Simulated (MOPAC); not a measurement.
# Frequency calculation, with input and output: CH₄FSi (part 1 of 2)

The run: frequency calculation of CH₄FSi, multiplicity 2. Method and program: PM6, unrestricted (MOPAC 23.2.5).

The geometry was optimised with PM6.

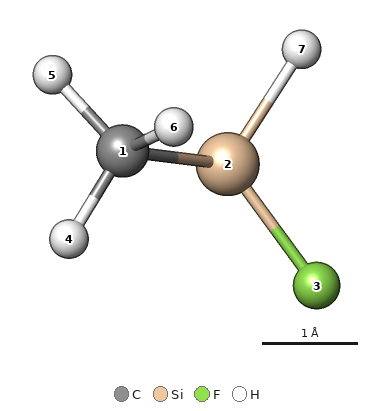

**Figure 1.** The structure as given in the input (ball-and-stick view, seen at a tilt; atoms are numbered from 1 in the order of the input). Bond lengths as drawn: C–H 1.10 to 1.11 Å, C–Si 1.84 Å, F–Si 1.58 Å and H–Si 1.46 Å.

Input (mol.mop)
```
PM6 FORCE DOUBLET UHF THERMO THREADS=1 AUX(PRECISION=6)
frequencies of CH4FSi
C[SiH]F
C -0.654196 1 0.412693 1 -0.309876 1
Si 0.876270 1 -0.570884 1 -0.020748 1
F 0.684786 1 -1.880907 1 0.848726 1
H -1.493272 1 -0.203266 1 -0.672235 1
H -0.440550 1 1.172196 1 -1.086527 1
H -1.005581 1 0.940963 1 0.590850 1
H 1.985324 1 0.226321 1 0.491469 1
```

Launch command:
```bash
mopac mol.mop
```

Log
```
MOPAC v23.2.5
PM6 CALCULATION RESULTS

 *  PM6        - The PM6 Hamiltonian to be used
 *  DOUBLET    - SPIN STATE DEFINED AS A DOUBLET
 *  UHF        - UNRESTRICTED HARTREE-FOCK CALCULATION
 *  FORCE      - FORCE CALCULATION SPECIFIED
 *  THREADS=1  - MULTI-THREADING NOT USED
 *  AUX        - OUTPUT AUXILIARY INFORMATION
 *  THERMO     - THERMODYNAMIC QUANTITIES TO BE CALCULATED
PM6 FORCE DOUBLET UHF THERMO THREADS=1 AUX(PRECISION=6)
 frequencies of CH4FSi
 C[SiH]F
   ATOM   CHEMICAL          X               Y               Z
  NUMBER   SYMBOL      (ANGSTROMS)     (ANGSTROMS)     (ANGSTROMS)

     1       C         -0.65419600  *   0.41269300  *  -0.30987600  *
     2      Si          0.87627000  *  -0.57088400  *  -0.02074800  *
     3       F          0.68478600  *  -1.88090700  *   0.84872600  *
     4       H         -1.49327200  *  -0.20326600  *  -0.67223500  *
     5       H         -0.44055000  *   1.17219600  *  -1.08652700  *
     6       H         -1.00558100  *   0.94096300  *   0.59085000  *
     7       H          1.98532400  *   0.22632100  *   0.49146900  *

          CARTESIAN COORDINATES

    NO.       ATOM           X           Y           Z

     1         C         -0.6542      0.4127     -0.3099
     2        Si          0.8763     -0.5709     -0.0207
     3         F          0.6848     -1.8809      0.8487
     4         H         -1.4933     -0.2033     -0.6722
     5         H         -0.4405      1.1722     -1.0865
     6         H         -1.0056      0.9410      0.5908
     7         H          1.9853      0.2263      0.4915

           Empirical Formula: C H4 Si F  =     7 atoms

      MOLECULAR POINT GROUP   :   C1

 DOUBLET STATE CALCULATION

          UHF CALCULATION, NO. OF ALPHA ELECTRONS =   10
                           NO. OF BETA  ELECTRONS =    9

          HEAT OF FORMATION =     -61.995270 KCALS/MOLE

          CARTESIAN COORDINATE DERIVATIVES

   NUMBER  ATOM         X            Y            Z

     1       C     -0.001432     0.001370     0.002854
     2      Si     -0.006758     0.013923    -0.000870
     3       F      0.007808    -0.001142     0.016318
     4       H      0.006243    -0.008815    -0.021637
     5       H      0.001774     0.000845     0.021389
     6       H     -0.012129     0.001198    -0.004367
     7       H      0.004495    -0.007379    -0.013685

 DIPOLE           X         Y         Z       TOTAL
 POINT-CHG.    -0.705    -2.378    -0.063     2.481
 HYBRID        -0.990     1.047    -0.408     1.498
 SUM           -1.695    -1.331    -0.471     2.206

          GRADIENT NORM =   0.04535

          MOLECULAR WEIGHT =   63.13

          ROTATIONAL CONSTANTS IN CM(-1)

          A =    0.86284718   B =    0.21840288   C =    0.18377984

           PRINCIPAL MOMENTS OF INERTIA IN UNITS OF 10**(-40)*GRAM-CM**2

          A =       32.4423   B =      128.1702   C =      152.3168

          ORIENTATION OF MOLECULE IN FORCE CALCULATION

    NO.       ATOM         X         Y         Z

     1          C      -1.5970   -0.4167    0.0163
     2         Si       0.2451   -0.4167    0.0163
     3          F       0.9220    1.0154    0.0163
     4          H      -2.0221    0.2399    0.7928
     5          H      -1.9469   -1.4462    0.2244
     6          H      -2.0296   -0.1016   -0.9467
     7          H       0.8213   -1.2556   -1.0287

    FIRST DERIVATIVES WILL BE USED IN THE CALCULATION OF SECOND DERIVATIVES

          ESTIMATED TIME TO COMPLETE CALCULATION =        0.33 SECONDS

    FOR POINT-GROUP C1   THERE ARE   1 UNIQUE SYMMETRY FUNCTIONS.

 STEP:   1 TIME =     0.02 SECS, INTEGRAL =      0.02 TIME LEFT: 172799.98
 STEP:   2 TIME =     0.01 SECS, INTEGRAL =      0.02 TIME LEFT: 172799.97
 STEP:   3 TIME =     0.01 SECS, INTEGRAL =      0.03 TIME LEFT: 172799.96
 STEP:   4 TIME =     0.01 SECS, INTEGRAL =      0.04 TIME LEFT: 172799.95
 STEP:   5 TIME =     0.01 SECS, INTEGRAL =      0.05 TIME LEFT: 172799.95
 STEP:   6 TIME =     0.01 SECS, INTEGRAL =      0.05 TIME LEFT: 172799.94
 STEP:   7 TIME =     0.01 SECS, INTEGRAL =      0.06 TIME LEFT: 172799.93
 STEP:   8 TIME =     0.01 SECS, INTEGRAL =      0.07 TIME LEFT: 172799.92
 STEP:   9 TIME =     0.01 SECS, INTEGRAL =      0.08 TIME LEFT: 172799.91
 STEP:  10 TIME =     0.02 SECS, INTEGRAL =      0.09 TIME LEFT: 172799.90
 STEP:  11 TIME =     0.01 SECS, INTEGRAL =      0.10 TIME LEFT: 172799.89
 STEP:  12 TIME =     0.02 SECS, INTEGRAL =      0.12 TIME LEFT: 172799.88
 STEP:  13 TIME =     0.01 SECS, INTEGRAL =      0.12 TIME LEFT: 172799.87
 STEP:  14 TIME =     0.02 SECS, INTEGRAL =      0.14 TIME LEFT: 172799.85
 STEP:  15 TIME =     0.01 SECS, INTEGRAL =      0.15 TIME LEFT: 172799.84
 STEP:  16 TIME =     0.01 SECS, INTEGRAL =      0.16 TIME LEFT: 172799.84
 STEP:  17 TIME =     0.02 SECS, INTEGRAL =      0.17 TIME LEFT: 172799.82
 STEP:  18 TIME =     0.01 SECS, INTEGRAL =      0.18 TIME LEFT: 172799.81
 STEP:  19 TIME =     0.01 SECS, INTEGRAL =      0.19 TIME LEFT: 172799.80
 STEP:  20 TIME =     0.01 SECS, INTEGRAL =      0.20 TIME LEFT: 172799.80
 STEP:  21 TIME =     0.01 SECS, INTEGRAL =      0.20 TIME LEFT: 172799.79

(To convert to Hartree/Bohr^2, multiply by (10^(-21) x N x a0^2)/(4.184 x 627.51) =  0.0642)

           FORCE MATRIX IN MILLIDYNES/ANGSTROM

                  C  1      Si  2       F  3       H  4       H  5       H  6
 ------------------------------------------------------------------------------
     C    1   9.622120
    Si    2   2.961397   6.783118
     F    3   0.213324   2.931101   3.043767
     H    4   3.522751   0.410112   0.027419   4.129095
     H    5   3.455137   0.432958   0.034421   0.423132   4.069204
     H    6   3.507478   0.435716   0.028870   0.430096   0.424205   4.115554
     H    7   0.237602   2.537517   0.190206   0.038350   0.019153   0.030539

                  H  7
 ------------------
     H    7   2.553663

          HEAT OF FORMATION =     -61.995270 KCALS/MOLE

          ZERO POINT ENERGY      25.744 KCAL/MOL

           NORMAL COORDINATE ANALYSIS (Total motion = 1 Angstrom)

   Root No.       1         2         3         4         5         6         7         8

                 1 A       2 A       3 A       4 A       5 A       6 A       7 A       8 A

                  89.3     201.8     463.9     574.9     626.5     658.4     754.0     819.6

   x  C    1   -0.0018   -0.0502    0.0051    0.0365    0.0198   -0.0272   -0.0584   -0.1285
   y  C    1   -0.0036   -0.0930    0.0059    0.0453    0.0247    0.0366    0.0348   -0.0057
   z  C    1    0.0090   -0.0028   -0.0103    0.0127   -0.0318   -0.0366    0.0439   -0.0225
   x Si    2   -0.0021   -0.0504   -0.0033    0.0071   -0.0061   -0.0001    0.0140    0.0954
   y Si    2    0.0029    0.0683    0.0133    0.0192    0.0128   -0.0584   -0.0212    0.0328
   z Si    2   -0.0238    0.0023   -0.0285   -0.0058    0.0216    0.0130   -0.0175    0.0100
   x  F    3    0.0055    0.1164   -0.0095   -0.0318   -0.0177    0.0284    0.0074   -0.0233
   y  F    3   -0.0024   -0.0170   -0.0097   -0.0387   -0.0471    0.0760    0.0096   -0.0420
   z  F    3    0.0295   -0.0034    0.0196    0.0052   -0.0145    0.0004   -0.0013    0.0003
   x  H    4   -0.0042   -0.1544    0.1589   -0.2087    0.0963   -0.0266   -0.3321   -0.0780
   y  H    4    0.2037   -0.1927    0.0095   -0.0774   -0.0094   -0.0486   -0.0611   -0.0068
   z  H    4   -0.1686    0.0200    0.0829   -0.0370    0.0478    0.0340   -0.0497   -0.0024
   x  H    5    0.0161    0.1193    0.0569    0.3013    0.1792    0.2495    0.0566   -0.1715
   y  H    5    0.0486   -0.1639   -0.0004   -0.0730   -0.0263   -0.0628   -0.0216    0.0304
   z  H    5    0.3026   -0.0390    0.0625   -0.0344    0.0451    0.0354   -0.0191   -0.0009
   x  H    6   -0.0162   -0.1030   -0.1956    0.0667   -0.1985   -0.2894    0.0629   -0.2715
   y  H    6   -0.2815   -0.1320    0.0013   -0.0495   -0.0309   -0.0636   -0.0131   -0.0211
   z  H    6   -0.0754    0.0101    0.0901   -0.0348    0.0618    0.0674   -0.0314    0.0554
   x  H    7   -0.0197   -0.0532    0.1892   -0.1918    0.1886   -0.1433    0.3789   -0.1684
   y  H    7    0.0362    0.0140   -0.2674   -0.1447    0.3035   -0.0643    0.0896   -0.0561
   z  H    7   -0.0600    0.0429    0.3121    0.0198   -0.1040   -0.0703    0.0899   -0.0668

   Root No.       9        10        11        12        13        14        15

                 9 A      10 A      11 A      12 A      13 A      14 A      15 A

                1201.0    1210.0    1215.0    2102.9    2667.4    2675.8    2747.8

   x  C    1   -0.0006   -0.0128    0.0853   -0.0027   -0.0001   -0.0011   -0.0241
   y  C    1   -0.0220    0.0430    0.0091    0.0001   -0.0514   -0.0109    0.0049
   z  C    1   -0.0422   -0.0217   -0.0037    0.0000    0.0104   -0.0549    0.0007
   x Si    2    0.0008    0.0015   -0.0074    0.0138   -0.0006   -0.0000   -0.0021
   y Si    2    0.0011   -0.0008   -0.0007   -0.0208   -0.0008   -0.0001   -0.0001
   z Si    2    0.0009    0.0005   -0.0001   -0.0238    0.0002   -0.0008    0.0001
   x  F    3   -0.0002   -0.0005    0.0000    0.0010    0.0001    0.0000    0.0001
   y  F    3   -0.0006    0.0002    0.0006    0.0015   -0.0000   -0.0000    0.0002
   z  F    3   -0.0000   -0.0002    0.0001   -0.0004    0.0000   -0.0000   -0.0000
   x  H    4   -0.1151    0.0805   -0.2667   -0.0010   -0.0845   -0.1861    0.1344
   y  H    4   -0.1362   -0.3035   -0.1359   -0.0028    0.1025    0.2711   -0.2158
   z  H    4    0.0185    0.3132   -0.0578   -0.0040    0.1525    0.3018   -0.2572
   x  H    5    0.0386   -0.0940   -0.2814    0.0030    0.1881    0.0033    0.0803
   y  H    5    0.0629    0.0774    0.1192    0.0006    0.4941    0.0065    0.2526
   z  H    5    0.4154    0.1061   -0.0056   -0.0005   -0.0996   -0.0257   -0.0505
   x  H    6    0.0790    0.1321   -0.2515    0.0024   -0.0876    0.1976    0.1278
   y  H    6    0.3205   -0.2649   -0.0830    0.0001    0.0383   -0.1439   -0.0958
   z  H    6    0.0501   -0.1693    0.1056    0.0006   -0.1822    0.4003    0.2991
   x  H    7   -0.0140   -0.0009   -0.0098   -0.3770   -0.0004   -0.0010    0.0014
   y  H    7   -0.0038   -0.0016   -0.0012    0.5526   -0.0002    0.0003   -0.0011
   z  H    7   -0.0042   -0.0001    0.0037    0.6750    0.0002   -0.0000   -0.0018

           MASS-WEIGHTED COORDINATE ANALYSIS (NORMAL COORDINATES)

   Root No.       1         2         3         4         5         6         7         8

                 1 A       2 A       3 A       4 A       5 A       6 A       7 A       8 A

                  89.3     201.8     463.9     574.9     626.5     658.4     754.0     819.6

   x  C    1   -0.0118   -0.2025    0.0303    0.2239    0.1205   -0.1389   -0.3217   -0.5368
   y  C    1   -0.0232   -0.3753    0.0354    0.2778    0.1499    0.1864    0.1919   -0.0239
   z  C    1    0.0575   -0.0113   -0.0618    0.0780   -0.1933   -0.1865    0.2419   -0.0941
   x Si    2   -0.0206   -0.3109   -0.0299    0.0662   -0.0564   -0.0005    0.1178    0.6096
   y Si    2    0.0285    0.4215    0.1217    0.1797    0.1186   -0.4558   -0.1785    0.2096
   z Si    2   -0.2333    0.0140   -0.2615   -0.0548    0.2007    0.1011   -0.1477    0.0638
   x  F    3    0.0447    0.5905   -0.0717   -0.2452   -0.1349    0.1824    0.0514   -0.1222
   y  F    3   -0.0193   -0.0863   -0.0732   -0.2984   -0.3594    0.4873    0.0668   -0.2209
   z  F    3    0.2386   -0.0173    0.1478    0.0400   -0.1108    0.0027   -0.0089    0.0014
   x  H    4   -0.0078   -0.1804    0.2762   -0.3706    0.1694   -0.0393   -0.5298   -0.0943
   y  H    4    0.3789   -0.2252    0.0164   -0.1375   -0.0164   -0.0718   -0.0976   -0.0083
   z  H    4   -0.3137    0.0234    0.1441   -0.0657    0.0841    0.0502   -0.0793   -0.0030
   x  H    5    0.0300    0.1394    0.0989    0.5350    0.3151    0.3686    0.0904   -0.2076
   y  H    5    0.0904   -0.1915   -0.0007   -0.1296   -0.0462   -0.0927   -0.0345    0.0368
   z  H    5    0.5629   -0.0456    0.1086   -0.0611    0.0793    0.0523   -0.0304   -0.0011
   x  H    6   -0.0302   -0.1203   -0.3400    0.1185   -0.3490   -0.4275    0.1003   -0.3285
   y  H    6   -0.5237   -0.1542    0.0023   -0.0879   -0.0543   -0.0939   -0.0209   -0.0255
   z  H    6   -0.1402    0.0118    0.1566   -0.0618    0.1086    0.0996   -0.0502    0.0670
   x  H    7   -0.0367   -0.0622    0.3288   -0.3405    0.3316   -0.2116    0.6047   -0.2037
   y  H    7    0.0673    0.0163   -0.4648   -0.2569    0.5337   -0.0950    0.1430   -0.0679
   z  H    7   -0.1115    0.0502    0.5425    0.0352   -0.1828   -0.1038    0.1434   -0.0808

   Root No.       9        10        11        12        13        14        15

                 9 A      10 A      11 A      12 A      13 A      14 A      15 A

                1201.0    1210.0    1215.0    2102.9    2667.4    2675.8    2747.8

   x  C    1   -0.0037   -0.0725    0.4925   -0.0095   -0.0006   -0.0054   -0.1458
   y  C    1   -0.1288    0.2442    0.0523    0.0004   -0.2786   -0.0557    0.0299
   z  C    1   -0.2468   -0.1235   -0.0211    0.0001    0.0566   -0.2804    0.0043
   x Si    2    0.0073    0.0134   -0.0656    0.0755   -0.0046   -0.0003   -0.0193
   y Si    2    0.0097   -0.0070   -0.0059   -0.1136   -0.0065   -0.0009   -0.0008
   z Si    2    0.0077    0.0041   -0.0012   -0.1299    0.0013   -0.0060    0.0007
   x  F    3   -0.0015   -0.0033    0.0001    0.0044    0.0005    0.0000    0.0006
   y  F    3   -0.0043    0.0013    0.0044    0.0067   -0.0001   -0.0002    0.0015
   z  F    3   -0.0003   -0.0016    0.0006   -0.0019    0.0002   -0.0002   -0.0001
   x  H    4   -0.1948    0.1326   -0.4463   -0.0010   -0.1327   -0.2751    0.2354
   y  H    4   -0.2305   -0.4999   -0.2274   -0.0029    0.1609    0.4009   -0.3781
   z  H    4    0.0314    0.5158   -0.0967   -0.0041    0.2395    0.4463   -0.4505
   x  H    5    0.0653   -0.1547   -0.4709    0.0031    0.2954    0.0049    0.1406
   y  H    5    0.1064    0.1275    0.1995    0.0006    0.7760    0.0096    0.4425
   z  H    5    0.7032    0.1747   -0.0094   -0.0005   -0.1563   -0.0380   -0.0884
   x  H    6    0.1337    0.2175   -0.4208    0.0024   -0.1376    0.2922    0.2238
   y  H    6    0.5425   -0.4363   -0.1389    0.0001    0.0601   -0.2128   -0.1679
   z  H    6    0.0849   -0.2788    0.1767    0.0006   -0.2861    0.5919    0.5239
   x  H    7   -0.0237   -0.0015   -0.0163   -0.3896   -0.0007   -0.0015    0.0025
   y  H    7   -0.0065   -0.0027   -0.0020    0.5710   -0.0004    0.0004   -0.0019
   z  H    7   -0.0071   -0.0002    0.0061    0.6975    0.0003   -0.0001   -0.0031

          DESCRIPTION OF VIBRATIONS

 VIBRATION          1    1A          ATOM PAIR     ENERGY CONTRIBUTION    RADIAL
 FREQUENCY            89.26         C 1 -- H 5         +34.3% (561.2%)      0.2%
 TRANSITION DIPOLE   0.0299         C 1 -- H 6         +33.1% (551.1%)      0.5%
 TRAVEL (Ang.)       0.0000         C 1 -- H 4         +30.1% (525.7%)      0.2%
 REDUCED MASS        0.4080         C 1 -- Si2          +1.3% (111.0%)      0.1%
 EFFECTIVE MASS     23.3085
 FORCE CONSTANT      0.0019

 VIBRATION          2    2A          ATOM PAIR     ENERGY CONTRIBUTION    RADIAL
 FREQUENCY           201.78         C 1 -- Si2         +26.1% (210.0%)      1.8%
 TRANSITION DIPOLE   0.2923         C 1 -- H 4         +21.0% (188.3%)     45.8%
 TRAVEL (Ang.)       0.2601         C 1 -- H 6         +18.9% (178.7%)      0.2%
 REDUCED MASS        4.9401         C 1 -- H 5         +18.2% (175.2%)     53.7%
 EFFECTIVE MASS     53.2414
 FORCE CONSTANT      0.1185

 VIBRATION          3    3A          ATOM PAIR     ENERGY CONTRIBUTION    RADIAL
 FREQUENCY           463.87         Si2 -- H 7         +44.5% ( 92.3%)      0.8%
 TRANSITION DIPOLE   0.2750         C 1 -- H 6         +26.4% ( 71.1%)      1.6%
 TRAVEL (Ang.)       0.4787         C 1 -- H 4         +18.2% ( 59.0%)      1.5%
 REDUCED MASS        0.6343         C 1 -- H 5          +4.9% ( 30.6%)      5.5%
 EFFECTIVE MASS      3.0767
 FORCE CONSTANT      0.0804

 VIBRATION          4    4A          ATOM PAIR     ENERGY CONTRIBUTION    RADIAL
 FREQUENCY           574.92         C 1 -- H 4         +30.4% ( 89.1%)      2.6%
 TRANSITION DIPOLE   0.3558         C 1 -- H 5         +24.0% ( 79.2%)     22.9%
 TRAVEL (Ang.)       0.3725         C 1 -- H 6         +14.1% ( 60.6%)      2.1%
 REDUCED MASS        0.8452         C 1 -- Si2         +11.6% ( 55.1%)     47.7%
 EFFECTIVE MASS      7.6840         Si2 -- H 7         +11.1% ( 53.8%)      0.2%
 FORCE CONSTANT      0.1646

 VIBRATION          5    5A          ATOM PAIR     ENERGY CONTRIBUTION    RADIAL
 FREQUENCY           626.45         Si2 -- H 7         +25.6% ( 64.6%)      7.6%
 TRANSITION DIPOLE   0.6574         C 1 -- H 6         +25.3% ( 64.2%)      5.4%
 TRAVEL (Ang.)       0.3538         C 1 -- H 5         +14.5% ( 48.5%)     19.6%
 REDUCED MASS        0.8601         C 1 -- H 4         +12.1% ( 44.3%)      5.6%
 EFFECTIVE MASS      6.3641         C 1 -- Si2         +11.6% ( 43.5%)     16.7%
 FORCE CONSTANT      0.1989         Si2 -- F 3         +10.9% ( 42.1%)     65.4%
```

Run time: the MOPAC run behind this (7 atoms in its input) needed 0.24 s on one thread of Arm Neoverse N1. The host was shared with other jobs, which can slow a run.
